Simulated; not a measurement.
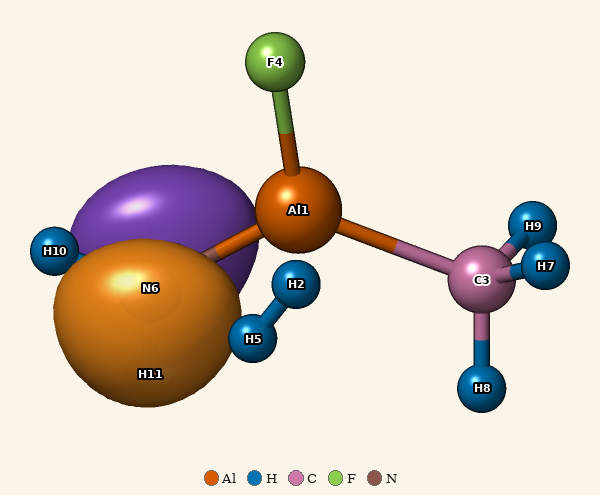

CH$_{5}$AlFN···H$_{2}$. The HOMO at ±0.2 Å⁻³ᐟ² (orange and purple are the two phases), seen from one side.

The product side of a reaction path; geometry: PBE0-D4/def2-TZVP.

Level of theory: RKS PBE0-D4/def2-TZVPP.

The calculation's input:

```
crystal:
  periodic: [false, false, false]
  atoms:
    - {symbol: Al, position_ang: [-0.433260, -0.469277, 0.009749]}
    - {symbol: H, position_ang: [-1.230545, 1.951414, 0.307900]}
    - {symbol: C, position_ang: [0.718880, -0.005547, -1.477041]}
    - {symbol: F, position_ang: [-2.067836, -0.618702, -0.221756]}
    - {symbol: H, position_ang: [-0.741073, 1.877862, 0.872572]}
    - {symbol: N, position_ang: [0.166990, -0.891232, 1.613819]}
    - {symbol: H, position_ang: [0.275506, 0.781164, -2.093287]}
    - {symbol: H, position_ang: [1.699677, 0.341547, -1.141268]}
    - {symbol: H, position_ang: [0.883339, -0.867681, -2.130526]}
    - {symbol: H, position_ang: [-0.410427, -1.182701, 2.385379]}
    - {symbol: H, position_ang: [1.138750, -0.916846, 1.874358]}
basis:
  gaussian: {orbitals: def2-TZVPP}
hamiltonian: {xc: pbe0, dispersion: d4}
output: {orbitals: {seedname: orbitals}}
```

Run with:

```sh
dft run in.yaml --threads 4 --pin off --events-out ev --progress --plain --max-ram 9574MiB
```

Question: What is the character of this orbital?

Answer: Its weight (Hirshfeld) is mainly on N6 (about 75 %) and Al1 (about 15 %); largely a lone pair of N6. Its energy is −7.43 eV.

The PBE0-D4/def2-TZVPP run behind this (11 atoms in its input) needed 3 s (wall time) on 4 threads of Intel Xeon at 2.7 GHz. The host was shared with other jobs. The program was a development build.
